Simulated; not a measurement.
**Molecular dynamics of ZrH$_{2}$Cl$_{2}$OF$_{2}$ (part 1 of 4)**

The run: molecular dynamics of ZrH$_{2}$Cl$_{2}$OF$_{2}$. Method and program: RKS PBE0-D4/def2-SVP.

It belongs to a series of runs on one base structure; here: dynamics from the highest image of the converged band. Figures and captions count atoms from 1; the log counts them from 0 in places.

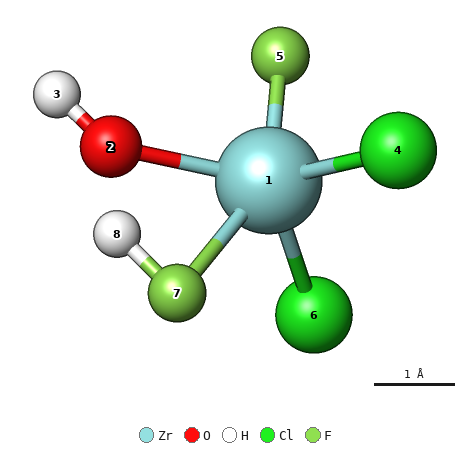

*The input geometry (ball-and-stick view, seen at a tilt; atoms are numbered from 1 in the order of the input). Sticks mark near contacts.*

Bond lengths as drawn: Cl–Zr 2.34 Å, F–H 1.08 Å, F–Zr 1.89 to 2.23 Å, H–O 0.96 Å and O–Zr 2.06 Å.

The input
```yaml
crystal:
  periodic: [false, false, false]
  atoms:
    - { symbol: Zr, position_ang: [0.104596, -0.292765, -0.008703] }
    - { symbol: O, position_ang: [-0.086265, -0.260111, 2.037201] }
    - { symbol: H, position_ang: [-0.496433, 0.248321, 2.741624] }
    - { symbol: Cl, position_ang: [2.108809, 0.3929, -1.005538] }
    - { symbol: F, position_ang: [-0.959943, 1.260883, -0.152037] }
    - { symbol: Cl, position_ang: [-1.112945, -1.834554, -1.282409] }
    - { symbol: F, position_ang: [1.105808, -1.896516, 1.16823] }
    - { symbol: H, position_ang: [0.643772, -1.316459, 1.951434] }
basis:
  gaussian: { orbitals: def2-SVP }
hamiltonian:
  xc: pbe0
  dispersion: d4
md:
  timestep: 0.5
  n_steps: 200
  ensemble: nve
  temperature: 300.0
  initial_velocities: maxwell_boltzmann
  seed: 6876
```

Machine: 4 threads of AMD EPYC (Zen 5), 32 GiB of memory available, shared host.

Run as:
```bash
dft run input.yaml --threads 4 --pin off --max-ram 5120MiB --backend cpu --events-out ev --progress --plain --runs-dir out
```

What the program printed
```
Engine: dft, x86_64-unknown-linux-gnu
Functional definition: PBE0
  parameter a = 0.25
  parameter kappa = 0.804
  parameter beta = 0.06672455060314922
  exchange = (1 - a)*pbe_x(kappa = kappa, mu = beta*pi^2/3) + a*exact_x
  correlation = pbe_c(beta = beta)
1218 factors; integrals over basis functions are off by at most 2.9e-4 eV
mean field evaluation 1: about -33812.0677 eV, gradient 6.1e1 eV
mean field evaluation 2: about -33785.2848 eV, gradient 1.4e2 eV
mean field evaluation 4: about -33818.4178 eV, gradient 7.9e0 eV
mean field evaluation 8: about -33818.5661 eV, gradient 6.2e-1 eV
mean field evaluation 16: about -33818.5668 eV, gradient 1.9e-5 eV
mean field -33818.56676593 eV, -1242.8094056000 hartree, gradient 2.0e-5 eV, S^2 0.000000; 0 other end points of the search recorded, 0 dependent functions left out
the calculation of the forces begins
reference -33818.56683195 eV, -1242.8094080261 hartree; 37, 37 occupied and 82, 82 virtual orbitals, 1218 factors
md step     0: t =     0.00 fs  T =   300.0 K  F+E_penalty+E_count = -33818.75616688 eV  E_kin = 0.232668 eV  conserved = -33818.52349888 eV  (29 SCF iters)
these checks for a lower state are left out or cut short: starts, cluster_reference, orbital_swaps, neighbouring_geometries, increment
1218 factors; integrals over basis functions are off by at most 3.0e-4 eV
mean field -33818.56588075 eV, -1242.8093730703 hartree, gradient 2.0e-5 eV, S^2 0.000000; 0 other end points of the search recorded, 0 dependent functions left out
the calculation of the forces begins
reference -33818.56594677 eV, -1242.8093754965 hartree; 37, 37 occupied and 82, 82 virtual orbitals, 1218 factors
md step     1: t =     0.50 fs  T =   298.8 K  F+E_penalty+E_count = -33818.75526200 eV  E_kin = 0.231764 eV  conserved = -33818.52349757 eV  (33 SCF iters, 3 dispersion substeps)
[... from here on the SCF iterations and repeated set-up lines of each step are left out, up to the last step ...]
md step     2: t =     1.00 fs  T =   295.4 K  F+E_penalty+E_count = -33818.75258401 eV  E_kin = 0.229103 eV  conserved = -33818.52348145 eV  (33 SCF iters, 3 dispersion substeps)
md step     3: t =     1.50 fs  T =   290.1 K  F+E_penalty+E_count = -33818.74840989 eV  E_kin = 0.224955 eV  conserved = -33818.52345451 eV  (33 SCF iters, 3 dispersion substeps)
md step     4: t =     2.00 fs  T =   283.3 K  F+E_penalty+E_count = -33818.74317771 eV  E_kin = 0.219753 eV  conserved = -33818.52342456 eV  (33 SCF iters, 3 dispersion substeps)
md step     5: t =     2.50 fs  T =   275.9 K  F+E_penalty+E_count = -33818.73736873 eV  E_kin = 0.213970 eV  conserved = -33818.52339896 eV  (33 SCF iters, 3 dispersion substeps)
md step     6: t =     3.00 fs  T =   268.2 K  F+E_penalty+E_count = -33818.73139179 eV  E_kin = 0.208010 eV  conserved = -33818.52338213 eV  (33 SCF iters, 3 dispersion substeps)
md step     7: t =     3.50 fs  T =   260.6 K  F+E_penalty+E_count = -33818.72551098 eV  E_kin = 0.202136 eV  conserved = -33818.52337465 eV  (33 SCF iters, 3 dispersion substeps)
md step     8: t =     4.00 fs  T =   253.3 K  F+E_penalty+E_count = -33818.71983661 eV  E_kin = 0.196463 eV  conserved = -33818.52337347 eV  (33 SCF iters, 3 dispersion substeps)
md step     9: t =     4.50 fs  T =   246.3 K  F+E_penalty+E_count = -33818.71437377 eV  E_kin = 0.191000 eV  conserved = -33818.52337390 eV  (33 SCF iters, 3 dispersion substeps)
md step    10: t =     5.00 fs  T =   239.5 K  F+E_penalty+E_count = -33818.70909697 eV  E_kin = 0.185725 eV  conserved = -33818.52337235 eV  (33 SCF iters, 3 dispersion substeps)
md step    11: t =     5.50 fs  T =   232.9 K  F+E_penalty+E_count = -33818.70400838 eV  E_kin = 0.180640 eV  conserved = -33818.52336843 eV  (33 SCF iters, 3 dispersion substeps)
md step    12: t =     6.00 fs  T =   226.7 K  F+E_penalty+E_count = -33818.69914654 eV  E_kin = 0.175781 eV  conserved = -33818.52336522 eV  (26 SCF iters, 3 dispersion substeps)
md step    13: t =     6.50 fs  T =   220.7 K  F+E_penalty+E_count = -33818.69454261 eV  E_kin = 0.171176 eV  conserved = -33818.52336705 eV  (26 SCF iters, 3 dispersion substeps)
md step    14: t =     7.00 fs  T =   215.0 K  F+E_penalty+E_count = -33818.69015667 eV  E_kin = 0.166780 eV  conserved = -33818.52337622 eV  (26 SCF iters, 3 dispersion substeps)
md step    15: t =     7.50 fs  T =   209.5 K  F+E_penalty+E_count = -33818.68584517 eV  E_kin = 0.162455 eV  conserved = -33818.52339059 eV  (26 SCF iters, 3 dispersion substeps)
md step    16: t =     8.00 fs  T =   203.7 K  F+E_penalty+E_count = -33818.68139441 eV  E_kin = 0.157991 eV  conserved = -33818.52340382 eV  (26 SCF iters, 3 dispersion substeps)
md step    17: t =     8.50 fs  T =   197.5 K  F+E_penalty+E_count = -33818.67661454 eV  E_kin = 0.153206 eV  conserved = -33818.52340879 eV  (25 SCF iters, 3 dispersion substeps)
md step    18: t =     9.00 fs  T =   190.9 K  F+E_penalty+E_count = -33818.67144668 eV  E_kin = 0.148046 eV  conserved = -33818.52340114 eV  (26 SCF iters, 3 dispersion substeps)
md step    19: t =     9.50 fs  T =   183.9 K  F+E_penalty+E_count = -33818.66602739 eV  E_kin = 0.142646 eV  conserved = -33818.52338154 eV  (30 SCF iters, 3 dispersion substeps)
md step    20: t =    10.00 fs  T =   177.1 K  F+E_penalty+E_count = -33818.66067643 eV  E_kin = 0.137321 eV  conserved = -33818.52335580 eV  (26 SCF iters, 3 dispersion substeps)
md step    21: t =    10.50 fs  T =   170.8 K  F+E_penalty+E_count = -33818.65580984 eV  E_kin = 0.132479 eV  conserved = -33818.52333074 eV  (26 SCF iters, 3 dispersion substeps)
md step    22: t =    11.00 fs  T =   165.7 K  F+E_penalty+E_count = -33818.65182075 eV  E_kin = 0.128507 eV  conserved = -33818.52331422 eV  (26 SCF iters, 3 dispersion substeps)
md step    23: t =    11.50 fs  T =   162.0 K  F+E_penalty+E_count = -33818.64896389 eV  E_kin = 0.125653 eV  conserved = -33818.52331054 eV  (33 SCF iters, 3 dispersion substeps)
md step    24: t =    12.00 fs  T =   159.8 K  F+E_penalty+E_count = -33818.64728998 eV  E_kin = 0.123970 eV  conserved = -33818.52332013 eV  (33 SCF iters, 3 dispersion substeps)
md step    25: t =    12.50 fs  T =   159.0 K  F+E_penalty+E_count = -33818.64664249 eV  E_kin = 0.123303 eV  conserved = -33818.52333980 eV  (34 SCF iters, 3 dispersion substeps)
md step    26: t =    13.00 fs  T =   159.0 K  F+E_penalty+E_count = -33818.64671068 eV  E_kin = 0.123346 eV  conserved = -33818.52336448 eV  (34 SCF iters, 3 dispersion substeps)
md step    27: t =    13.50 fs  T =   159.5 K  F+E_penalty+E_count = -33818.64711313 eV  E_kin = 0.123724 eV  conserved = -33818.52338937 eV  (34 SCF iters, 3 dispersion substeps)
md step    28: t =    14.00 fs  T =   160.0 K  F+E_penalty+E_count = -33818.64747988 eV  E_kin = 0.124069 eV  conserved = -33818.52341057 eV  (34 SCF iters, 3 dispersion substeps)
md step    29: t =    14.50 fs  T =   160.0 K  F+E_penalty+E_count = -33818.64751548 eV  E_kin = 0.124090 eV  conserved = -33818.52342518 eV  (34 SCF iters, 3 dispersion substeps)
md step    30: t =    15.00 fs  T =   159.4 K  F+E_penalty+E_count = -33818.64704433 eV  E_kin = 0.123614 eV  conserved = -33818.52343006 eV  (34 SCF iters, 3 dispersion substeps)
md step    31: t =    15.50 fs  T =   158.1 K  F+E_penalty+E_count = -33818.64605555 eV  E_kin = 0.122635 eV  conserved = -33818.52342103 eV  (34 SCF iters, 3 dispersion substeps)
md step    32: t =    16.00 fs  T =   156.5 K  F+E_penalty+E_count = -33818.64475441 eV  E_kin = 0.121358 eV  conserved = -33818.52339634 eV  (34 SCF iters, 3 dispersion substeps)
md step    33: t =    16.50 fs  T =   155.0 K  F+E_penalty+E_count = -33818.64358354 eV  E_kin = 0.120225 eV  conserved = -33818.52335899 eV  (34 SCF iters, 3 dispersion substeps)
md step    34: t =    17.00 fs  T =   154.5 K  F+E_penalty+E_count = -33818.64316120 eV  E_kin = 0.119840 eV  conserved = -33818.52332083 eV  (26 SCF iters, 3 dispersion substeps)
md step    35: t =    17.50 fs  T =   155.8 K  F+E_penalty+E_count = -33818.64409781 eV  E_kin = 0.120799 eV  conserved = -33818.52329857 eV  (26 SCF iters, 3 dispersion substeps)
md step    36: t =    18.00 fs  T =   159.2 K  F+E_penalty+E_count = -33818.64674321 eV  E_kin = 0.123438 eV  conserved = -33818.52330560 eV  (26 SCF iters, 3 dispersion substeps)
md step    37: t =    18.50 fs  T =   164.6 K  F+E_penalty+E_count = -33818.65098798 eV  E_kin = 0.127644 eV  conserved = -33818.52334371 eV  (24 SCF iters, 3 dispersion substeps)
md step    38: t =    19.00 fs  T =   171.3 K  F+E_penalty+E_count = -33818.65623866 eV  E_kin = 0.132837 eV  conserved = -33818.52340123 eV  (26 SCF iters, 3 dispersion substeps)
md step    39: t =    19.50 fs  T =   178.1 K  F+E_penalty+E_count = -33818.66159201 eV  E_kin = 0.138133 eV  conserved = -33818.52345943 eV  (31 SCF iters, 3 dispersion substeps)
md step    40: t =    20.00 fs  T =   183.9 K  F+E_penalty+E_count = -33818.66612127 eV  E_kin = 0.142620 eV  conserved = -33818.52350098 eV  (27 SCF iters, 3 dispersion substeps)
md step    41: t =    20.50 fs  T =   187.8 K  F+E_penalty+E_count = -33818.66914656 eV  E_kin = 0.145631 eV  conserved = -33818.52351591 eV  (27 SCF iters, 3 dispersion substeps)
md step    42: t =    21.00 fs  T =   189.4 K  F+E_penalty+E_count = -33818.67039789 eV  E_kin = 0.146895 eV  conserved = -33818.52350306 eV  (27 SCF iters, 3 dispersion substeps)
md step    43: t =    21.50 fs  T =   189.0 K  F+E_penalty+E_count = -33818.67004547 eV  E_kin = 0.146578 eV  conserved = -33818.52346757 eV  (27 SCF iters, 3 dispersion substeps)
md step    44: t =    22.00 fs  T =   187.2 K  F+E_penalty+E_count = -33818.66862122 eV  E_kin = 0.145201 eV  conserved = -33818.52341972 eV  (27 SCF iters, 3 dispersion substeps)
md step    45: t =    22.50 fs  T =   185.0 K  F+E_penalty+E_count = -33818.66686120 eV  E_kin = 0.143489 eV  conserved = -33818.52337191 eV  (27 SCF iters, 3 dispersion substeps)
md step    46: t =    23.00 fs  T =   183.3 K  F+E_penalty+E_count = -33818.66550560 eV  E_kin = 0.142169 eV  conserved = -33818.52333695 eV  (26 SCF iters, 3 dispersion substeps)
md step    47: t =    23.50 fs  T =   182.8 K  F+E_penalty+E_count = -33818.66509380 eV  E_kin = 0.141769 eV  conserved = -33818.52332519 eV  (26 SCF iters, 3 dispersion substeps)
md step    48: t =    24.00 fs  T =   183.7 K  F+E_penalty+E_count = -33818.66580363 eV  E_kin = 0.142463 eV  conserved = -33818.52334078 eV  (27 SCF iters, 3 dispersion substeps)
md step    49: t =    24.50 fs  T =   185.7 K  F+E_penalty+E_count = -33818.66738563 eV  E_kin = 0.144005 eV  conserved = -33818.52338048 eV  (26 SCF iters, 3 dispersion substeps)
md step    50: t =    25.00 fs  T =   188.0 K  F+E_penalty+E_count = -33818.66921599 eV  E_kin = 0.145782 eV  conserved = -33818.52343426 eV  (26 SCF iters, 3 dispersion substeps)
md step    51: t =    25.50 fs  T =   189.5 K  F+E_penalty+E_count = -33818.67045795 eV  E_kin = 0.146970 eV  conserved = -33818.52348794 eV  (35 SCF iters, 3 dispersion substeps)
md step    52: t =    26.00 fs  T =   189.2 K  F+E_penalty+E_count = -33818.67028938 eV  E_kin = 0.146763 eV  conserved = -33818.52352659 eV  (35 SCF iters, 3 dispersion substeps)
md step    53: t =    26.50 fs  T =   186.5 K  F+E_penalty+E_count = -33818.66814237 eV  E_kin = 0.144605 eV  conserved = -33818.52353687 eV  (35 SCF iters, 3 dispersion substeps)
md step    54: t =    27.00 fs  T =   181.0 K  F+E_penalty+E_count = -33818.66390335 eV  E_kin = 0.140392 eV  conserved = -33818.52351181 eV  (35 SCF iters, 3 dispersion substeps)
md step    55: t =    27.50 fs  T =   173.5 K  F+E_penalty+E_count = -33818.65801290 eV  E_kin = 0.134558 eV  conserved = -33818.52345449 eV  (35 SCF iters, 3 dispersion substeps)
md step    56: t =    28.00 fs  T =   165.1 K  F+E_penalty+E_count = -33818.65140663 eV  E_kin = 0.128026 eV  conserved = -33818.52338020 eV  (26 SCF iters, 3 dispersion substeps)
md step    57: t =    28.50 fs  T =   157.2 K  F+E_penalty+E_count = -33818.64526410 eV  E_kin = 0.121949 eV  conserved = -33818.52331466 eV  (27 SCF iters, 3 dispersion substeps)
md step    58: t =    29.00 fs  T =   151.3 K  F+E_penalty+E_count = -33818.64060941 eV  E_kin = 0.117326 eV  conserved = -33818.52328355 eV  (26 SCF iters, 3 dispersion substeps)
md step    59: t =    29.50 fs  T =   147.8 K  F+E_penalty+E_count = -33818.63792016 eV  E_kin = 0.114621 eV  conserved = -33818.52329937 eV  (26 SCF iters, 3 dispersion substeps)
md step    60: t =    30.00 fs  T =   146.5 K  F+E_penalty+E_count = -33818.63694476 eV  E_kin = 0.113592 eV  conserved = -33818.52335291 eV  (26 SCF iters, 3 dispersion substeps)
md step    61: t =    30.50 fs  T =   146.2 K  F+E_penalty+E_count = -33818.63684345 eV  E_kin = 0.113425 eV  conserved = -33818.52341863 eV  (30 SCF iters, 3 dispersion substeps)
md step    62: t =    31.00 fs  T =   145.8 K  F+E_penalty+E_count = -33818.63657782 eV  E_kin = 0.113109 eV  conserved = -33818.52346890 eV  (27 SCF iters, 3 dispersion substeps)
md step    63: t =    31.50 fs  T =   144.2 K  F+E_penalty+E_count = -33818.63533570 eV  E_kin = 0.111848 eV  conserved = -33818.52348748 eV  (27 SCF iters, 3 dispersion substeps)
md step    64: t =    32.00 fs  T =   141.0 K  F+E_penalty+E_count = -33818.63279014 eV  E_kin = 0.109317 eV  conserved = -33818.52347361 eV  (27 SCF iters, 3 dispersion substeps)
md step    65: t =    32.50 fs  T =   136.3 K  F+E_penalty+E_count = -33818.62912588 eV  E_kin = 0.105689 eV  conserved = -33818.52343683 eV  (27 SCF iters, 3 dispersion substeps)
md step    66: t =    33.00 fs  T =   130.9 K  F+E_penalty+E_count = -33818.62490094 eV  E_kin = 0.101511 eV  conserved = -33818.52338971 eV  (27 SCF iters, 3 dispersion substeps)
md step    67: t =    33.50 fs  T =   125.7 K  F+E_penalty+E_count = -33818.62085424 eV  E_kin = 0.097511 eV  conserved = -33818.52334290 eV  (26 SCF iters, 3 dispersion substeps)
md step    68: t =    34.00 fs  T =   121.8 K  F+E_penalty+E_count = -33818.61773285 eV  E_kin = 0.094428 eV  conserved = -33818.52330469 eV  (27 SCF iters, 3 dispersion substeps)
md step    69: t =    34.50 fs  T =   119.7 K  F+E_penalty+E_count = -33818.61615184 eV  E_kin = 0.092869 eV  conserved = -33818.52328257 eV  (27 SCF iters, 3 dispersion substeps)
md step    70: t =    35.00 fs  T =   120.2 K  F+E_penalty+E_count = -33818.61646894 eV  E_kin = 0.093185 eV  conserved = -33818.52328381 eV  (26 SCF iters, 3 dispersion substeps)
md step    71: t =    35.50 fs  T =   123.0 K  F+E_penalty+E_count = -33818.61866966 eV  E_kin = 0.095356 eV  conserved = -33818.52331348 eV  (26 SCF iters, 3 dispersion substeps)
md step    72: t =    36.00 fs  T =   127.6 K  F+E_penalty+E_count = -33818.62229367 eV  E_kin = 0.098923 eV  conserved = -33818.52337057 eV  (35 SCF iters, 3 dispersion substeps)
md step    73: t =    36.50 fs  T =   132.8 K  F+E_penalty+E_count = -33818.62646269 eV  E_kin = 0.103019 eV  conserved = -33818.52344384 eV  (34 SCF iters, 3 dispersion substeps)
md step    74: t =    37.00 fs  T =   137.4 K  F+E_penalty+E_count = -33818.63006957 eV  E_kin = 0.106560 eV  conserved = -33818.52350994 eV  (34 SCF iters, 3 dispersion substeps)
md step    75: t =    37.50 fs  T =   140.0 K  F+E_penalty+E_count = -33818.63214214 eV  E_kin = 0.108603 eV  conserved = -33818.52353955 eV  (34 SCF iters, 3 dispersion substeps)
md step    76: t =    38.00 fs  T =   140.3 K  F+E_penalty+E_count = -33818.63229009 eV  E_kin = 0.108780 eV  conserved = -33818.52351022 eV  (34 SCF iters, 3 dispersion substeps)
md step    77: t =    38.50 fs  T =   138.7 K  F+E_penalty+E_count = -33818.63102774 eV  E_kin = 0.107604 eV  conserved = -33818.52342409 eV  (34 SCF iters, 3 dispersion substeps)
md step    78: t =    39.00 fs  T =   137.2 K  F+E_penalty+E_count = -33818.62971398 eV  E_kin = 0.106397 eV  conserved = -33818.52331701 eV  (34 SCF iters, 3 dispersion substeps)
md step    79: t =    39.50 fs  T =   137.6 K  F+E_penalty+E_count = -33818.62999090 eV  E_kin = 0.106745 eV  conserved = -33818.52324576 eV  (34 SCF iters, 3 dispersion substeps)
md step    80: t =    40.00 fs  T =   141.4 K  F+E_penalty+E_count = -33818.63292938 eV  E_kin = 0.109675 eV  conserved = -33818.52325407 eV  (34 SCF iters, 3 dispersion substeps)
md step    81: t =    40.50 fs  T =   148.3 K  F+E_penalty+E_count = -33818.63838246 eV  E_kin = 0.115040 eV  conserved = -33818.52334216 eV  (31 SCF iters, 3 dispersion substeps)
md step    82: t =    41.00 fs  T =   156.7 K  F+E_penalty+E_count = -33818.64498995 eV  E_kin = 0.121524 eV  conserved = -33818.52346557 eV  (34 SCF iters, 3 dispersion substeps)
md step    83: t =    41.50 fs  T =   164.1 K  F+E_penalty+E_count = -33818.65084959 eV  E_kin = 0.127285 eV  conserved = -33818.52356444 eV  (34 SCF iters, 3 dispersion substeps)
md step    84: t =    42.00 fs  T =   168.7 K  F+E_penalty+E_count = -33818.65442955 eV  E_kin = 0.130832 eV  conserved = -33818.52359742 eV  (34 SCF iters, 3 dispersion substeps)
md step    85: t =    42.50 fs  T =   169.8 K  F+E_penalty+E_count = -33818.65521326 eV  E_kin = 0.131656 eV  conserved = -33818.52355769 eV  (34 SCF iters, 3 dispersion substeps)
md step    86: t =    43.00 fs  T =   168.1 K  F+E_penalty+E_count = -33818.65382200 eV  E_kin = 0.130354 eV  conserved = -33818.52346781 eV  (34 SCF iters, 3 dispersion substeps)
md step    87: t =    43.50 fs  T =   165.4 K  F+E_penalty+E_count = -33818.65167460 eV  E_kin = 0.128310 eV  conserved = -33818.52336481 eV  (34 SCF iters, 3 dispersion substeps)
md step    88: t =    44.00 fs  T =   163.9 K  F+E_penalty+E_count = -33818.65040644 eV  E_kin = 0.127121 eV  conserved = -33818.52328592 eV  (34 SCF iters, 3 dispersion substeps)
md step    89: t =    44.50 fs  T =   165.1 K  F+E_penalty+E_count = -33818.65127456 eV  E_kin = 0.128016 eV  conserved = -33818.52325888 eV  (34 SCF iters, 3 dispersion substeps)
md step    90: t =    45.00 fs  T =   169.4 K  F+E_penalty+E_count = -33818.65471174 eV  E_kin = 0.131416 eV  conserved = -33818.52329574 eV  (34 SCF iters, 3 dispersion substeps)
md step    91: t =    45.50 fs  T =   176.3 K  F+E_penalty+E_count = -33818.66013468 eV  E_kin = 0.136745 eV  conserved = -33818.52338977 eV  (34 SCF iters, 3 dispersion substeps)
md step    92: t =    46.00 fs  T =   183.8 K  F+E_penalty+E_count = -33818.66606744 eV  E_kin = 0.142555 eV  conserved = -33818.52351273 eV  (34 SCF iters, 3 dispersion substeps)
md step    93: t =    46.50 fs  T =   189.5 K  F+E_penalty+E_count = -33818.67060443 eV  E_kin = 0.146986 eV  conserved = -33818.52361823 eV  (34 SCF iters, 3 dispersion substeps)
md step    94: t =    47.00 fs  T =   191.5 K  F+E_penalty+E_count = -33818.67214543 eV  E_kin = 0.148490 eV  conserved = -33818.52365539 eV  (34 SCF iters, 3 dispersion substeps)
md step    95: t =    47.50 fs  T =   189.0 K  F+E_penalty+E_count = -33818.67017853 eV  E_kin = 0.146585 eV  conserved = -33818.52359356 eV  (34 SCF iters, 3 dispersion substeps)
md step    96: t =    48.00 fs  T =   183.4 K  F+E_penalty+E_count = -33818.66571967 eV  E_kin = 0.142269 eV  conserved = -33818.52345030 eV  (34 SCF iters, 3 dispersion substeps)
md step    97: t =    48.50 fs  T =   177.6 K  F+E_penalty+E_count = -33818.66100493 eV  E_kin = 0.137707 eV  conserved = -33818.52329759 eV  (34 SCF iters, 3 dispersion substeps)
md step    98: t =    49.00 fs  T =   174.3 K  F+E_penalty+E_count = -33818.65837793 eV  E_kin = 0.135152 eV  conserved = -33818.52322596 eV  (34 SCF iters, 3 dispersion substeps)
```

The PBE0-D4/def2-SVP dynamics run behind this (8 atoms in its input) needed 3.2 min (wall time) on 4 threads of AMD EPYC 9R45 (Zen 5). The machine was shared, so the time is rough. The program was a development build.
